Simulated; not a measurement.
Geometry relaxation of BSiH2ClO

BSiH2ClO, computed with B3LYP/def2-SVP, RKS.

Figures and captions count atoms from 1; the log counts them from 0 in places.

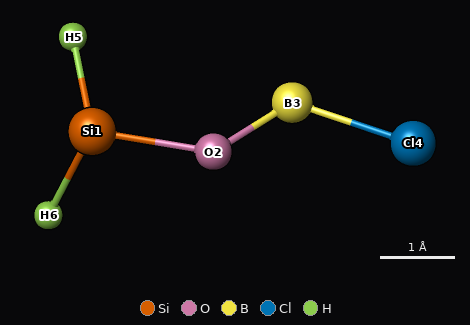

*The input geometry (ball-and-stick view, seen on its broad side; atoms are numbered from 1 in the order of the input).*

Input file
```yaml
crystal:
  periodic: [false, false, false]
  atoms:
    - {symbol: Si, position_ang: [-0.573000, 0.775400, 0.374800]}
    - {symbol: O, position_ang: [0.044900, -0.648400, -0.233600]}
    - {symbol: B, position_ang: [1.256200, -1.042100, -0.596600]}
    - {symbol: Cl, position_ang: [1.605000, -2.636800, -1.219100]}
    - {symbol: H, position_ang: [0.515600, 1.766600, 0.541200]}
    - {symbol: H, position_ang: [-1.586300, 1.260400, -0.588400]}
basis:
  gaussian: {orbitals: def2-SVP}
hamiltonian: {xc: {name: B3LYP}}
relax: {}
```

Command:
```bash
dft run molecule.yaml --threads 1 --pin off --max-ram 3480MiB --events-out events.jsonl --progress --plain --runs-dir runs
```

Log
```
The last accepted step is kept in runs//last_step.txt (removed where the run ends without a failure and the disk answers)
Functional definition: B3LYP
  name "B3LYP"
  parameter a0 = 0.2
  parameter ax = 0.72
  parameter ac = 0.81
  exchange = (1 - a0 - ax)*slater_x + ax*b88_x + a0*exact_x
  correlation = (1 - ac)*vwn_rpa_c + ac*lyp_c
758 factors; integrals over basis functions are off by at most 3.0e-4 eV
mean field evaluation 1: about -23140.0245 eV, gradient 4.9e1 eV
mean field evaluation 2: about -23092.3173 eV, gradient 1.5e2 eV
mean field evaluation 4: about -23139.7450 eV, gradient 4.1e1 eV
mean field evaluation 8: about -23147.1366 eV, gradient 4.8e-1 eV
mean field evaluation 16: about -23147.2345 eV, gradient 4.6e-2 eV
mean field -23147.23447340 eV, -850.6451771383 hartree, gradient 2.2e-5 eV, S^2 0.000000; 1 other end points of the search recorded, 0 dependent functions left out
the calculation of the forces begins
reference -23147.23470585 eV, -850.6451856807 hartree; 23, 23 occupied and 51, 51 virtual orbitals, 758 factors
relax step   1: F+E_penalty+E_count = -23147.23447340 eV  Δ(F+E_penalty+E_count) = +0.000e0 eV  max|allowed force component| = 1.643e0 eV/Å  Δτ_max = 0.0000 Å  (84 SCF iters, accepted)
these checks for a lower state are left out or cut short: starts, cluster_reference, orbital_swaps, neighbouring_geometries, increment
758 factors; integrals over basis functions are off by at most 2.6e-4 eV
mean field evaluation 32: about -23146.9117 eV, gradient 1.7e-1 eV
mean field -23147.68282124 eV, -850.6616536176 hartree, gradient 1.0e-5 eV, S^2 0.000000; 1 other end points of the search recorded, 0 dependent functions left out
[... from here on the field's lines of each further geometry are left out, up to the last ...]
relax step   2: F+E_penalty+E_count = -23147.68282124 eV  Δ(F+E_penalty+E_count) = -4.483e-1 eV  max|allowed force component| = 2.643e0 eV/Å  Δτ_max = 0.1953 Å  (74 SCF iters, accepted)
relax step   3: F+E_penalty+E_count = -23148.07886540 eV  Δ(F+E_penalty+E_count) = -3.960e-1 eV  max|allowed force component| = 3.031e0 eV/Å  Δτ_max = 0.1945 Å  (81 SCF iters, accepted)
relax step   4: F+E_penalty+E_count = -23148.57425071 eV  Δ(F+E_penalty+E_count) = -4.954e-1 eV  max|allowed force component| = 1.769e0 eV/Å  Δτ_max = 0.2000 Å  (45 SCF iters, accepted)
relax step   5: F+E_penalty+E_count = -23148.84494219 eV  Δ(F+E_penalty+E_count) = -2.707e-1 eV  max|allowed force component| = 1.361e0 eV/Å  Δτ_max = 0.1376 Å  (36 SCF iters, accepted)
relax step   6: F+E_penalty+E_count = -23148.88953485 eV  Δ(F+E_penalty+E_count) = -4.459e-2 eV  max|allowed force component| = 1.998e0 eV/Å  Δτ_max = 0.1641 Å  (35 SCF iters, accepted)
relax step   7: F+E_penalty+E_count = -23148.77371159 eV  Δ(F+E_penalty+E_count) = +1.158e-1 eV  max|allowed force component| = 2.405e0 eV/Å  Δτ_max = 0.1941 Å  (35 SCF iters, rejected (line search))
relax step   8: F+E_penalty+E_count = -23148.97848670 eV  Δ(F+E_penalty+E_count) = -8.895e-2 eV  max|allowed force component| = 3.864e-1 eV/Å  Δτ_max = 0.0967 Å  (29 SCF iters, accepted)
relax step   9: F+E_penalty+E_count = -23148.98115444 eV  Δ(F+E_penalty+E_count) = -2.668e-3 eV  max|allowed force component| = 1.118e-1 eV/Å  Δτ_max = 0.0362 Å  (30 SCF iters, accepted)
relax step  10: F+E_penalty+E_count = -23148.98158235 eV  Δ(F+E_penalty+E_count) = -4.279e-4 eV  max|allowed force component| = 1.686e-2 eV/Å  Δτ_max = 0.0078 Å  (25 SCF iters, accepted)
relax step  11: F+E_penalty+E_count = -23148.98166735 eV  Δ(F+E_penalty+E_count) = -8.500e-5 eV  max|allowed force component| = 1.049e-2 eV/Å  Δτ_max = 0.0067 Å  (24 SCF iters, accepted)
relax step  12: F+E_penalty+E_count = -23148.98172318 eV  Δ(F+E_penalty+E_count) = -5.582e-5 eV  max|allowed force component| = 1.838e-2 eV/Å  Δτ_max = 0.0096 Å  (24 SCF iters, accepted)
relax step  13: F+E_penalty+E_count = -23148.98173157 eV  Δ(F+E_penalty+E_count) = -8.390e-6 eV  max|allowed force component| = 2.179e-2 eV/Å  Δτ_max = 0.0048 Å  (24 SCF iters, accepted)
the calculation of the forces begins
reference -23148.98199250 eV, -850.7093972808 hartree; 23, 23 occupied and 51, 51 virtual orbitals, 758 factors
relax step  14: F+E_penalty+E_count = -23148.98174705 eV  Δ(F+E_penalty+E_count) = -1.548e-5 eV  max|allowed force component| = 7.570e-4 eV/Å  Δτ_max = 0.0009 Å  (20 SCF iters, accepted)
758 factors; integrals over basis functions are off by at most 2.5e-4 eV
mean field evaluation 128: about -23148.9501 eV, gradient 1.9e-1 eV
```

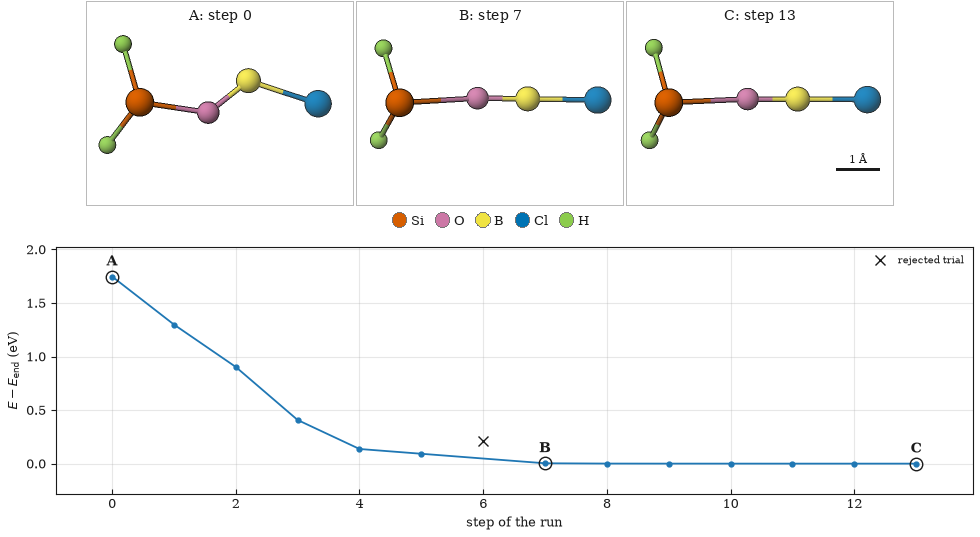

*Frames of the relaxation (ball-and-stick view, seen on its broad side) above the curves, on which the letters mark them (the first geometry is step 0 here and step 1 in the log).*

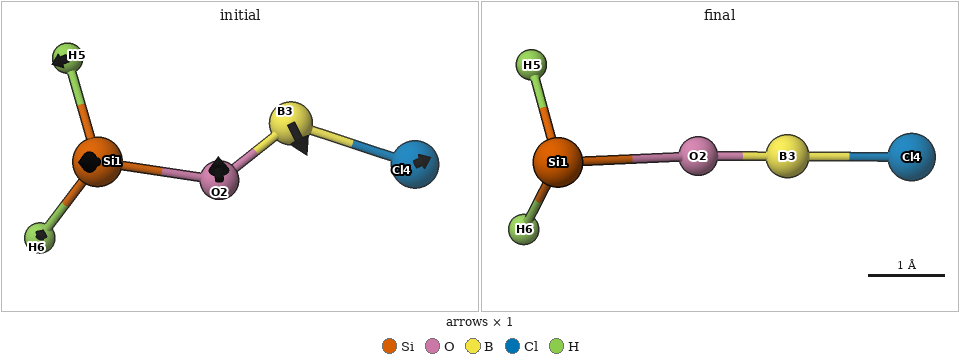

*Before (left) and after (right) the relaxation, at one scale (ball-and-stick view, seen on its broad side). The black arrows give the displacements, at true length.*

The largest move after the best rigid fit is that of B3, 0.49 Å. By element the largest moves are B 0.49 Å, Si 0.41 Å, O 0.39 Å, Cl 0.25 Å, H 0.23 Å. Among the contacts that change: Si1–O2 1.667 → 2.059 Å, O2–B3 1.324 → 1.213 Å, B3–Cl4 1.747 → 1.678 Å, Si1–H5 1.482 → 1.532 Å. Among the angles that change: O2–B3–Cl4 123.5° → 178.5°, Si1–O2–B3 133.9° → 167.3°, O2–Si1–H5 109.9° → 88.0°. After 13 geometry steps the energy has fallen by 1.747 eV. The largest force component goes from 1.6 to 0.00076 eV/Å. The line search rejected the trial step at point 6 (counted from 0) and went back. (Atoms are counted from 1 in the order of the input.)

```
mean field -23148.98174705 eV, -850.7093882608 hartree, gradient 8.8e-5 eV, S^2 0.000000; 1 other end points of the search recorded, 0 dependent functions left out
the calculation of the forces begins
reference -23148.98199250 eV, -850.7093972808 hartree; 23, 23 occupied and 51, 51 virtual orbitals, 758 factors
Total energy: -23148.98199250 eV, -850.7093972808 hartree
Atom 0 at    -0.808077     0.894416     0.697169 Å, force    -0.000069    -0.000553     0.000025 eV/Å
Atom 1 at     0.365014    -0.450115    -0.329766 Å, force     0.000417    -0.000597    -0.000353 eV/Å
Atom 2 at     0.980303    -1.411479    -0.739948 Å, force    -0.000646     0.000757     0.000542 eV/Å
Atom 3 at     1.816662    -2.764162    -1.274520 Å, force    -0.000034     0.000158    -0.000027 eV/Å
Atom 4 at     0.334655     1.907130     0.570429 Å, force     0.000526     0.000333     0.000092 eV/Å
Atom 5 at    -1.426157     1.299310    -0.645064 Å, force    -0.000195    -0.000098    -0.000280 eV/Å
Dipole moment:     0.672578    -0.909382    -0.519303 e Å
```

Trajectory as extended XYZ (Å, eV, eV/Å), 14 frames, from step=1 to step=14
```
6
Properties=species:S:1:pos:R:3:forces:R:3 step=1 energy=-23147.23447
Si   -0.5730    0.7754    0.3748   -1.3708   0.5337   1.6027
O     0.0449   -0.6484   -0.2336    1.6431   0.5972  -0.7704
B     1.2562   -1.0421   -0.5966   -0.7955  -1.3282  -0.7322
Cl    1.6050   -2.6368   -1.2191    0.4408  -0.1203   0.3391
H     0.5156    1.7666    0.5412    0.0909   0.1583  -0.1305
H    -1.5863    1.2604   -0.5884   -0.0085   0.1594  -0.3086
6
Properties=species:S:1:pos:R:3:forces:R:3 step=2 energy=-23147.68282
Si   -0.6082    0.7503    0.4683   -1.0288   0.2600   0.7369
O     0.0600   -0.5852   -0.3523    2.6430   0.4505  -0.9729
B     1.2333   -1.0282   -0.7900   -1.9304  -1.7843  -0.1115
Cl    1.6602   -2.7381   -1.0718    0.2184   0.9924   0.3459
H     0.4729    1.7719    0.5729    0.1668   0.0418   0.0413
H    -1.5559    1.3043   -0.5487   -0.0690   0.0397  -0.0396
6
Properties=species:S:1:pos:R:3:forces:R:3 step=3 energy=-23148.07886
Si   -0.6433    0.7441    0.5372   -0.4361  -0.0736  -0.0167
O     0.0986   -0.4867   -0.4930    3.0315  -0.3907  -1.1008
B     1.1771   -1.0795   -0.9690   -2.4063  -1.3754   0.9872
Cl    1.7332   -2.8049   -0.9194   -0.2150   1.8069  -0.0356
H     0.4630    1.7641    0.6253    0.0290  -0.0109   0.0383
H    -1.5662    1.3379   -0.5027   -0.0031   0.0437   0.1277
6
Properties=species:S:1:pos:R:3:forces:R:3 step=4 energy=-23148.57425
Si   -0.6548    0.7566    0.5351   -0.7713   0.3090   1.2114
O     0.2102   -0.4068   -0.4797    0.7463  -0.1413  -0.7050
B     1.0260   -1.2093   -0.9513    0.5336  -1.7689  -0.0318
Cl    1.7973   -2.7922   -0.9568   -0.5692   1.3432  -0.0224
H     0.4330    1.7955    0.6511    0.0642   0.1008  -0.1897
H    -1.5493    1.3313   -0.5201   -0.0036   0.1571  -0.2624
6
Properties=species:S:1:pos:R:3:forces:R:3 step=5 energy=-23148.84494
Si   -0.7314    0.8069    0.6379   -0.0852   0.0051   0.2835
O     0.2949   -0.3719   -0.4913    0.9458  -1.3606  -0.9371
B     0.9642   -1.3220   -0.9250   -0.6338   0.8878   1.0359
Cl    1.8282   -2.7732   -1.0141   -0.1465   0.2197  -0.2318
H     0.4211    1.8193    0.6395   -0.2035   0.0716  -0.1570
H    -1.5145    1.3161   -0.5686    0.1231   0.1764   0.0064
6
Properties=species:S:1:pos:R:3:forces:R:3 step=6 energy=-23148.88953
Si   -0.8104    0.8351    0.7338    0.3074   0.5697  -0.7704
O     0.4037   -0.3906   -0.4469    0.3532  -1.6278  -0.5171
B     0.9344   -1.4418   -0.8169   -0.5148   1.9976   0.8200
Cl    1.8509   -2.7850   -1.1635    0.0917  -0.4745  -0.2249
H     0.3244    1.8933    0.5732   -0.2500  -0.2210   0.2621
H    -1.4406    1.3640   -0.6013    0.0124  -0.2439   0.4303
6
Properties=species:S:1:pos:R:3:forces:R:3 step=7 energy=-23148.77371 accepted=F
Si   -0.7517    0.7807    0.6579   -0.5144   0.8580   0.3669
O     0.2925   -0.5202   -0.3547   -0.6850   1.7263   0.1590
B     1.0210   -1.3702   -0.7745    1.2040  -2.4047  -0.7646
Cl    1.8494   -2.7965   -1.2092   -0.2251   0.7236   0.1503
H     0.2678    1.9223    0.5118    0.3984  -0.3452   0.2399
H    -1.4165    1.4590   -0.5530   -0.1779  -0.5580  -0.1514
6
Properties=species:S:1:pos:R:3:forces:R:3 step=8 energy=-23148.97849
Si   -0.8032    0.8739    0.6950   -0.0113  -0.0079  -0.0020
O     0.3965   -0.4261   -0.3701   -0.2902   0.3864   0.1777
B     0.9905   -1.4055   -0.7517    0.2326  -0.3480  -0.1552
Cl    1.8007   -2.7869   -1.2461    0.0334  -0.0543  -0.0233
H     0.3165    1.9062    0.5781    0.0503   0.0496   0.0279
H    -1.4385    1.3136   -0.6268   -0.0148  -0.0259  -0.0251
6
Properties=species:S:1:pos:R:3:forces:R:3 step=9 energy=-23148.98115
Si   -0.8011    0.8826    0.6926   -0.0433   0.0159   0.0279
O     0.3739   -0.4407   -0.3458    0.0746  -0.1056  -0.0532
B     0.9859   -1.4109   -0.7455   -0.0725   0.1118   0.0364
Cl    1.8116   -2.7763   -1.2626    0.0058  -0.0047  -0.0007
H     0.3252    1.9122    0.5762    0.0311   0.0032  -0.0005
H    -1.4331    1.3082   -0.6366    0.0043  -0.0206  -0.0098
6
Properties=species:S:1:pos:R:3:forces:R:3 step=10 energy=-23148.98158
Si   -0.8054    0.8872    0.6967    0.0027   0.0029  -0.0095
O     0.3732   -0.4397   -0.3464    0.0015  -0.0169   0.0057
B     0.9841   -1.4084   -0.7464   -0.0081   0.0103   0.0047
Cl    1.8113   -2.7737   -1.2623    0.0051  -0.0023  -0.0055
H     0.3301    1.9084    0.5762   -0.0004   0.0045   0.0019
H    -1.4309    1.3013   -0.6394   -0.0009   0.0014   0.0027
6
Properties=species:S:1:pos:R:3:forces:R:3 step=11 energy=-23148.98167
Si   -0.8057    0.8894    0.6961   -0.0029  -0.0004   0.0044
O     0.3709   -0.4434   -0.3413    0.0037  -0.0092  -0.0011
B     0.9832   -1.4097   -0.7450   -0.0006  -0.0027   0.0024
Cl    1.8133   -2.7719   -1.2660   -0.0037   0.0105   0.0001
H     0.3309    1.9093    0.5752    0.0026   0.0013  -0.0023
H    -1.4301    1.3014   -0.6407    0.0010   0.0004  -0.0035
6
Properties=species:S:1:pos:R:3:forces:R:3 step=12 energy=-23148.98172
Si   -0.8071    0.8923    0.6967    0.0005   0.0013   0.0051
O     0.3672   -0.4476   -0.3336    0.0052  -0.0043  -0.0049
B     0.9816   -1.4103   -0.7424    0.0043  -0.0140   0.0008
Cl    1.8152   -2.7677   -1.2713   -0.0090   0.0184   0.0039
H     0.3328    1.9085    0.5723    0.0006  -0.0017  -0.0004
H    -1.4273    1.2999   -0.6434   -0.0015   0.0003  -0.0045
6
Properties=species:S:1:pos:R:3:forces:R:3 step=13 energy=-23148.98173
Si   -0.8081    0.8946    0.6971    0.0011  -0.0024   0.0001
O     0.3653   -0.4506   -0.3304   -0.0022   0.0052   0.0007
B     0.9807   -1.4120   -0.7404   -0.0141   0.0207   0.0100
Cl    1.8167   -2.7642   -1.2740    0.0139  -0.0218  -0.0093
H     0.3346    1.9075    0.5708   -0.0003  -0.0012  -0.0012
H    -1.4267    1.2999   -0.6448    0.0016  -0.0005  -0.0002
6
Properties=species:S:1:pos:R:3:forces:R:3 step=14 energy=-23148.98175
Si   -0.8081    0.8944    0.6972   -0.0001  -0.0006   0.0000
O     0.3650   -0.4501   -0.3298    0.0004  -0.0006  -0.0004
B     0.9803   -1.4115   -0.7399   -0.0006   0.0008   0.0005
Cl    1.8167   -2.7642   -1.2745    0.0000   0.0002   0.0000
H     0.3347    1.9071    0.5704    0.0005   0.0003   0.0001
H    -1.4262    1.2993   -0.6451   -0.0002  -0.0001  -0.0003
```

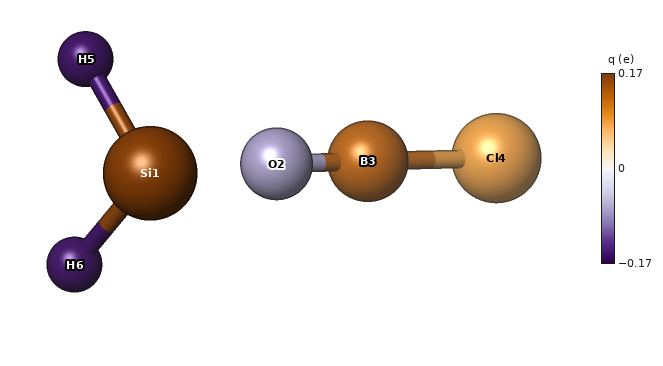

*Mulliken charges, as the colour of each atom (ball-and-stick view, seen at a tilt; atoms are numbered from 1 in the order of the input).*

By element: Si +0.16, O −0.08, B +0.14, Cl +0.09 and H −0.16 e.

Key numbers

```json
{"quantity": "outcome", "value": "converged"}
{"quantity": "total energy", "value": "−850.709397 hartree"}
{"quantity": "basis functions", "value": "74"}
{"quantity": "largest force", "value": "0.001 eV/Å"}
{"quantity": "SCF solution under orbital rotations", "value": "stable"}
{"quantity": "dipole moment", "value": "5.98 D"}
{"quantity": "hardware", "value": "1 thread of Arm Neoverse V2, 24 GiB of memory available, shared host"}
{"quantity": "wall time", "value": "39 s"}
{"quantity": "peak memory", "value": "0.16 GiB"}
```
